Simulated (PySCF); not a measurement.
# NMR shielding calculation of C11H12

- system: C11H12
- method: GIAO PBE0/pcSseg-1 NMR shielding, non-relativistic, gas phase (PySCF 2.14.0)

The geometry comes from this level: PBE0-D3(BJ)/def2-SVP. It belongs to a series of runs on one base structure; here: constitutional isomer. Figures and captions count atoms from 1; the log counts them from 0 in places.

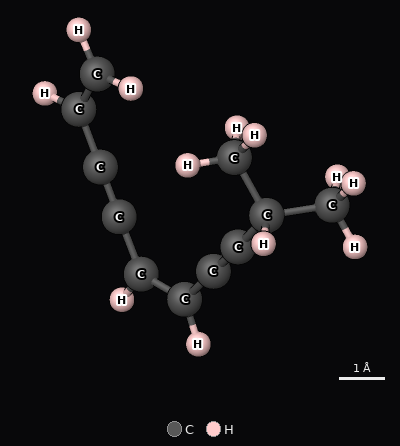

The input geometry (ball-and-stick view, seen at a tilt).

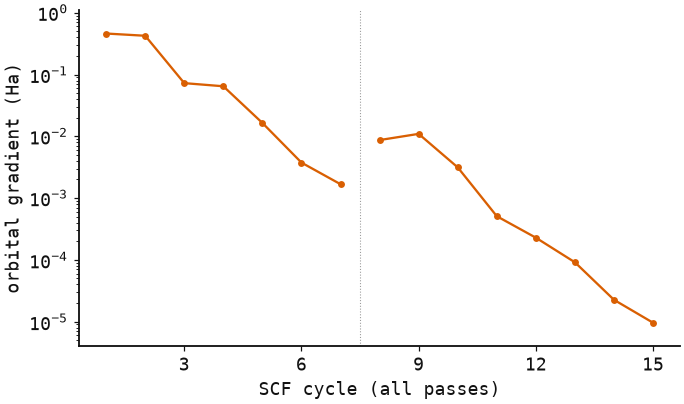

Convergence of the self-consistent field: orbital gradient against the SCF cycle. The dotted line marks the change from a coarse to the final integration grid. The first 7 cycles use a coarse grid, the final grid takes over at cycle 8, and the field converges after 15 cycles in all.

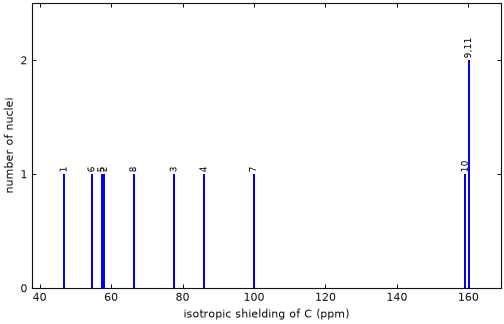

Isotropic shieldings of the carbon nuclei in this fixed geometry, labelled by atom number; shielding grows to the right, so chemical shift grows to the left. The least shielded is C1 (46.9 ppm), the most shielded C11 (160.1 ppm).

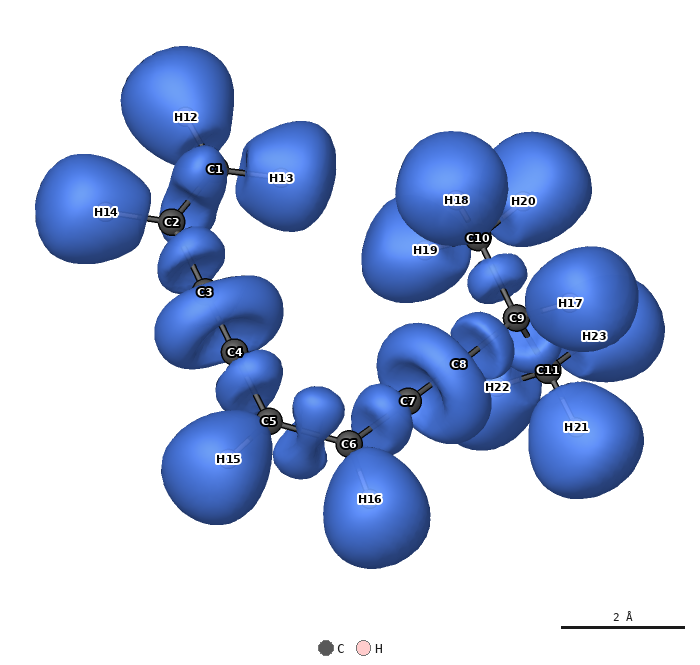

Isosurface of the electron localisation function at 0.75 (blue), seen at a tilt. Core shells and regions of very low density are left out. The ELF exceeds this value in ten regions between bonded C–C atoms (shared pairs) and twelve regions around hydrogen nuclei. Values along some short contacts: C–C (1.22 Å): the ELF peaks at about 0.85 between the atoms (a double or triple bond).

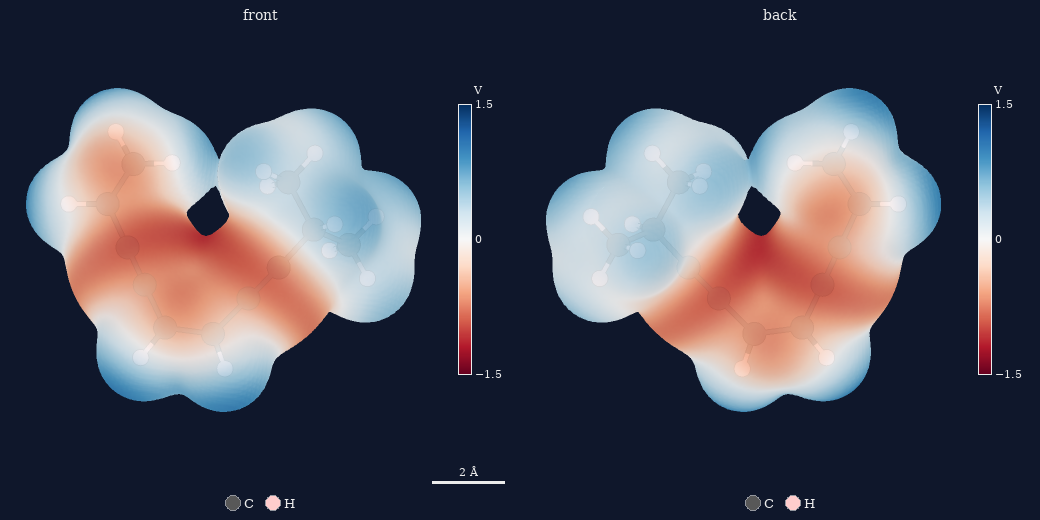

The molecular electrostatic potential painted on the density surface at 0.002 e/bohr³, seen at a tilt and from behind; red is negative and blue positive. Its dipole moment is 1.20 D.

These pictures come from the run below.

**Input**
```
{"job": {"kind": "nmr", "xc": "PBE0", "basis": "pcSseg-1"}, "charge": 0, "multiplicity": 1}
C      2.831671     1.993811     0.863573
C      3.455973     0.805274     0.923558
C      2.846396    -0.432213     0.600665
C      2.320310    -1.498755     0.323578
C      1.697643    -2.722293     0.001155
C      0.394117    -2.842713    -0.362727
C     -0.509804    -1.760172    -0.460842
C     -1.280522    -0.821506    -0.543994
C     -2.170948     0.334692    -0.610157
C     -1.381523     1.636754    -0.448171
C     -3.298539     0.223522     0.420805
H      3.357264     2.914442     1.126922
H      1.786888     2.070757     0.551505
H      4.505578     0.764146     1.239651
H      2.311029    -3.628117     0.047848
H      0.012457    -3.842251    -0.596317
H     -2.631350     0.334630    -1.615813
H     -0.581583     1.712764    -1.198636
H     -0.918043     1.681245     0.549555
H     -2.047335     2.506333    -0.558448
H     -3.872147    -0.704676     0.286343
H     -2.888793     0.225254     1.442409
H     -3.989047     1.075369     0.324685
```

The first line tells a small driver script what to run in PySCF; the rest is the geometry in Å.

Command:
```bash
OMP_NUM_THREADS=2 python <driver script> task.json out
```

**The program's output**
```
coarse grid: 19392 points
cycle   1  E = -425.5320343384  dE =  1.397e+00  |g| = 4.606e-01  |ddm| = 4.862e+00
cycle   2  E = -425.5423405668  dE = -1.031e-02  |g| = 4.238e-01  |ddm| = 1.130e+00
cycle   3  E = -425.5892344652  dE = -4.689e-02  |g| = 7.251e-02  |ddm| = 5.799e-01
cycle   4  E = -425.5895710543  dE = -3.366e-04  |g| = 6.453e-02  |ddm| = 1.100e-01
cycle   5  E = -425.5906275131  dE = -1.056e-03  |g| = 1.644e-02  |ddm| = 5.633e-02
cycle   6  E = -425.5906886613  dE = -6.115e-05  |g| = 3.751e-03  |ddm| = 1.550e-02
cycle   7  E = -425.5906914000  dE = -2.739e-06  |g| = 1.677e-03  |ddm| = 4.124e-03
final grid: 187752 points
cycle   8  E = -425.6600141867  dE = -4.273e-05  |g| = 8.693e-03  |ddm| = 1.057e-01
cycle   9  E = -425.6600034583  dE =  1.073e-05  |g| = 1.095e-02  |ddm| = 1.846e-02
cycle  10  E = -425.6600319688  dE = -2.851e-05  |g| = 3.142e-03  |ddm| = 1.039e-02
cycle  11  E = -425.6600344713  dE = -2.502e-06  |g| = 5.090e-04  |ddm| = 2.663e-03
cycle  12  E = -425.6600345239  dE = -5.260e-08  |g| = 2.285e-04  |ddm| = 6.256e-04
cycle  13  E = -425.6600345356  dE = -1.173e-08  |g| = 9.134e-05  |ddm| = 2.668e-04
cycle  14  E = -425.6600345377  dE = -2.113e-09  |g| = 2.257e-05  |ddm| = 9.139e-05
cycle  15  E = -425.6600345378  dE = -1.049e-10  |g| = 9.609e-06  |ddm| = 2.868e-05
converged SCF energy = -425.6600345378

GIAO shielding tensors (ppm)
atom      isotropic    diamagn.    paramagn.     s11        s22        s33       span
  0 C       46.871     260.603    -213.732    -75.756     56.275    160.092    235.848
  1 C       58.106     267.435    -209.328    -55.445     70.107    159.657    215.102
  2 C       77.638     261.158    -183.520      7.850     19.971    205.093    197.243
  3 C       85.990     256.997    -171.007     17.463     18.696    221.811    204.348
  4 C       57.378     264.692    -207.315    -57.709     73.787    156.055    213.764
  5 C       54.645     265.196    -210.550    -60.006     67.818    156.124    216.131
  6 C       99.867     255.764    -155.898     12.298     23.394    263.907    251.609
  7 C       66.331     270.728    -204.397     -5.264      8.245    196.011    201.274
  8 C      160.052     249.829     -89.778    152.712    160.009    167.435     14.723
  9 C      159.153     251.055     -91.901    142.941    152.106    182.413     39.472
 10 C      160.065     246.420     -86.355    143.959    152.117    184.120     40.160
 11 H       25.468      28.679      -3.211     23.138     24.983     28.283      5.145
 12 H       25.140      35.933     -10.793     23.428     23.794     28.198      4.770
 13 H       25.140      27.093      -1.953     22.349     25.899     27.172      4.823
 14 H       25.340      28.053      -2.713     22.447     25.793     27.781      5.334
 15 H       25.426      29.919      -4.493     22.355     26.077     27.847      5.492
 16 H       28.533      31.182      -2.649     25.050     26.316     34.234      9.184
 17 H       29.629      33.206      -3.577     26.205     27.524     35.158      8.954
 18 H       29.991      33.607      -3.616     27.415     28.099     34.459      7.043
 19 H       30.189      31.379      -1.190     25.760     28.046     36.760     11.000
 20 H       29.828      28.417       1.410     25.588     27.655     36.240     10.651
 21 H       30.099      30.133      -0.034     26.939     28.818     34.541      7.602
 22 H       30.207      28.273       1.934     25.936     27.769     36.917     10.980
```

**Results in brief**

- outcome: converged
- total energy: −425.660035 hartree
- HOMO: −6.16 eV
- LUMO: −1.84 eV
- dipole moment: 1.20 D
- isotropic shielding, C: 46.9 to 160.1 ppm
- isotropic shielding, H: 25.1 to 30.2 ppm
- hardware: 2 CPU threads, shared host
- wall time: 61 s (CPU time 2.4 min)
- peak memory: 1.9 GiB

Hardware used: 2 threads of Intel Xeon Platinum 8259CL. The machine was shared with other jobs.
